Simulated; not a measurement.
System: the americium ion Am⁸⁺, configuration [Xe] 4f14 5d10 5f2 6s1 6p6 (high spin). The calculation used the in-house radial solver at this level: scalar-relativistic Kohn-Sham, PBE, spin-polarised, spherical densities, finite nucleus.

```
Z 95
configuration [Xe] 4f14 5d10 5f2 6s1 6p6
relativity scalar-relativistic
functional pbe,pbe
spin polarised
nucleus finite rms 5.9048 fm
c 137.035999084
```

Wanted: the radial spin density.

The curve integrates to 3 unpaired electrons, held by 5f (+2) and 6s (+1). Its largest value, 3.19 electrons/bohr, lies near r = 1.1 bohr. Regions of the opposite sign are negligible.

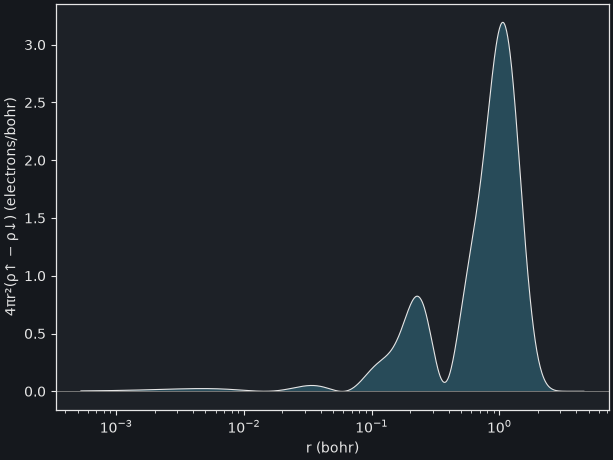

The run behind this took 0.4 s of wall time on one thread (processor not recorded).
